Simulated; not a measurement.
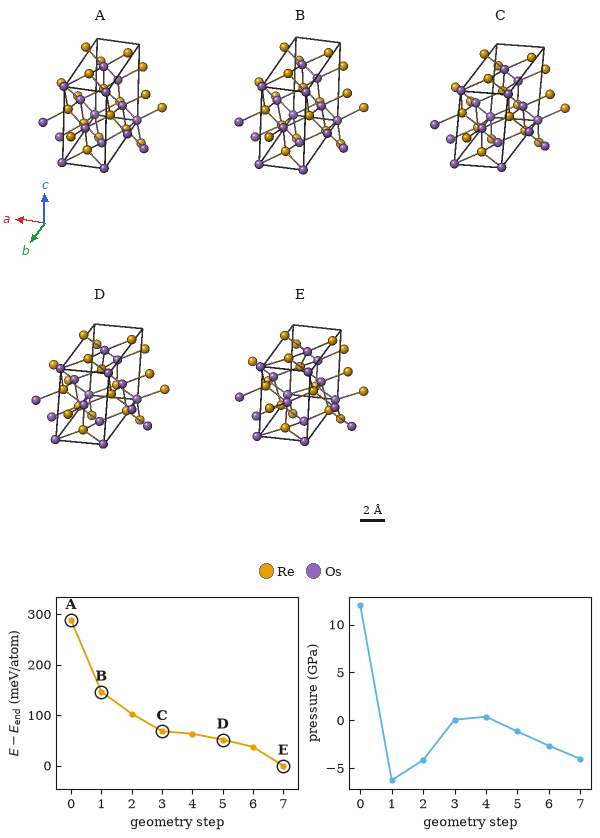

Frames of a relaxation of a crystal of ReOs (a generated structure, set up in P1) (coarse preliminary run), marked on the history of the run. The picture is a ball-and-stick view of the cell of the calculation, seen from a free direction.

These are results of DFT PBE, scalar-relativistic, plane waves, PAW, not measurements.

The input:
```yaml
crystal:
  lattice:
    - [-2.7682155985, -0.055531039, -2.7802642341]
    - [-2.7465057431, -5.599566952, 2.6474923005]
    - [-2.6357658236, 5.5998891106, 2.7588765372]
  atoms:
    - { symbol: Re, position: [0.5089319607, 0.889220476, 0.1389915225] }
    - { symbol: Re, position: [-0.00838288, 0.3670592845, 0.1220234616] }
    - { symbol: Re, position: [0.0029114947, 0.8678380694, 0.6214375532] }
    - { symbol: Re, position: [0.5349525219, 0.3825381466, 0.6202638812] }
    - { symbol: Os, position: [0.006300718, 0.0127112083, 0.0119774855] }
    - { symbol: Os, position: [0.4658266095, 0.491593319, -0.0166090189] }
    - { symbol: Os, position: [0.4924593265, -0.0061198908, 0.4910198604] }
    - { symbol: Os, position: [-0.0029997513, 0.495159387, 0.5108952546] }
basis:
  ecutwfc: 420
kpoints:
  mp_grid: { grid: [6, 4, 4] }
hamiltonian:
  xc: pbe
scf:
  occupations: { method: gaussian, width: 0.2 }
  lower_state_search: "off"
output:
  forces: true
  stress: true
  eigenvalues: true
relax:
  adjacent_minimum: "off"
  f_tol: 0.025
  max_steps: 60
  cell: { stress_tol: 0.25 }
```

Launched with:
```bash
dft run input.yaml --threads 1 --pin off --max-ram 2560MiB --backend cpu --events-out ev --progress --plain --runs-dir out
```

> What happens along the run?

The run was cut off at its time limit before the relaxation converged, so the last structure is only a point on the way. The largest move relative to the cell is that of Re2, 0.77 Å roughly along [−1 1 0]. By element the largest moves are Re 0.77 Å, Os 0.55 Å. The volume changes by −4.4 %, with a 3.924 → 4.445 Å (+13.3 %), b 6.776 → 6.066 Å (−10.5 %), c 6.776 → 6.295 Å (−7.1 %), α 111.5° → 108.5°, β 91.5° → 95.5°, γ 88.8° → 87.3°. Near-neighbour distances that change, for instance: Re4–Os8 2.227 → 2.510 Å, Re2–Os5 2.238 → 2.434 Å, Re4–Os6 2.317 → 2.478 Å, Re3–Os7 2.431 → 2.590 Å. Bond angles that change, for instance: Os6–Re4–Os8 101.1° → 72.5°, Os5–Re2–Os8 105.8° → 79.4°, Re2–Os6–Re4 105.5° → 80.7°. The space group stays P1 (No. 1). Over 7 geometry steps the energy falls by 288 meV per atom. The largest force component goes from 3.2 to 0.64 eV/Å. The pressure goes from 11.99 to −4.01 GPa. From step 0 to 1: Re2 moves most (0.14 Å), volume +8.0 %, energy −142 meV per atom. From step 1 to 3: Re1 moves most (0.13 Å), volume −6.1 %, energy −78.2 meV per atom. From step 3 to 5: Re2 moves most (0.25 Å), volume −1.6 %, energy −16.7 meV per atom. From step 5 to 7: Re2 moves most (0.39 Å), volume −4.2 %, energy −51.6 meV per atom.

```csv
step,"E − E(0), meV/atom","largest force component, eV/Å","pressure, GPa","volume, Å³/atom"
0,0.00,3.1956,11.99,20.946
1,-141.82,0.9578,-6.25,22.622
2,-185.34,0.7830,-4.14,22.116
3,-220.07,0.2213,0.06,21.236
4,-225.15,0.2598,0.38,21.149
5,-236.73,0.3613,-1.16,20.903
6,-251.08,0.6860,-2.66,20.532
7,-288.35,0.6360,-4.01,20.024
```

Time and hardware: the PBE cell relaxation behind this (8 atoms in its input) was stopped at its time limit after 7.5 min of wall time on one thread of AMD EPYC 7R13 (Zen 3), with a peak memory of 0.74 GiB. The host was shared, and the program was a development build.
